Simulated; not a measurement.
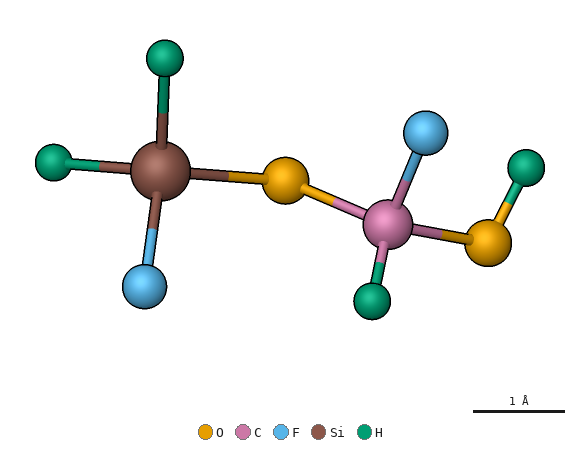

CH₄F₂O₂Si (coarse preliminary run), before the relaxation. Style: ball-and-stick. Shown at a tilt.

The start comes from a force field.

Level of theory: RKS PBE-D4/def2-SVP.

The input:
```yaml
crystal:
  periodic: [false, false, false]
  atoms:
    - {symbol: O, position_ang: [0.059200, -1.972200, -1.251700]}
    - {symbol: C, position_ang: [-0.187100, -0.979500, -0.243700]}
    - {symbol: F, position_ang: [0.559300, -1.404400, 0.768000]}
    - {symbol: O, position_ang: [0.375600, 0.279200, -0.669400]}
    - {symbol: Si, position_ang: [0.004600, 1.532900, 0.328700]}
    - {symbol: F, position_ang: [-1.531300, 1.472000, 0.801300]}
    - {symbol: H, position_ang: [0.892700, -2.314900, -1.017200]}
    - {symbol: H, position_ang: [-1.201600, -0.959600, 0.044300]}
    - {symbol: H, position_ang: [0.875900, 1.474700, 1.585100]}
    - {symbol: H, position_ang: [0.235700, 2.820600, -0.342400]}
basis:
  gaussian: {orbitals: def2-SVP}
hamiltonian: {xc: pbe, dispersion: d4}
relax: {f_tol: 0.03, max_steps: 200}
```

Command:
```bash
dft run in.yaml --threads 4 --pin off --events-out ev --progress --plain --max-ram 10444MiB
```

Where does the relaxation end?

Over 10 geometry steps the energy falls by 66.0 kJ/mol. Largest force component: 3.6 eV/Å at the start, 0.02 eV/Å at the end. The atom that moves furthest after the best rigid fit is H7 (0.67 Å). By element the largest moves are H 0.67 Å, F 0.50 Å, O 0.34 Å, C 0.17 Å, Si 0.08 Å. Some distances before and after: O1–C2 1.436 → 1.358 Å, C2–F3 1.327 → 1.403 Å, C2–H8 1.055 → 1.112 Å, C2–O4 1.443 → 1.393 Å. Among the angles between lasting bonds that change: C2–O4–Si5 113.4° → 125.1°, O1–C2–F3 102.6° → 111.3°, O4–Si5–H10 110.8° → 103.9°. Among other motions, groups turn about O1–C2 by about 50°, C2–O4 by about 35°.

Final geometry:

```xyz
10

O     0.2615   -2.0361   -1.0877
C    -0.2834   -1.1201   -0.2455
F     0.1799   -1.2958    1.0672
O     0.0545    0.1732   -0.6362
Si    0.0707    1.5189    0.3796
F    -1.4073    1.6911    1.0545
H     1.1883   -1.7623   -1.2492
H    -1.3842   -1.2774   -0.2203
H     1.0683    1.3961    1.4840
H     0.3347    2.6612   -0.5433
```

After the run, drawn alike:

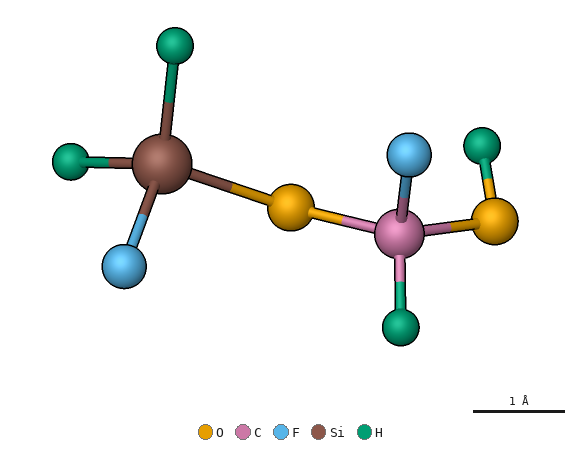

The run behind this (10 atoms in its input) took 10 s of wall time on 4 threads of Intel Xeon Platinum 8488C. The host was shared, and the program was a development build.
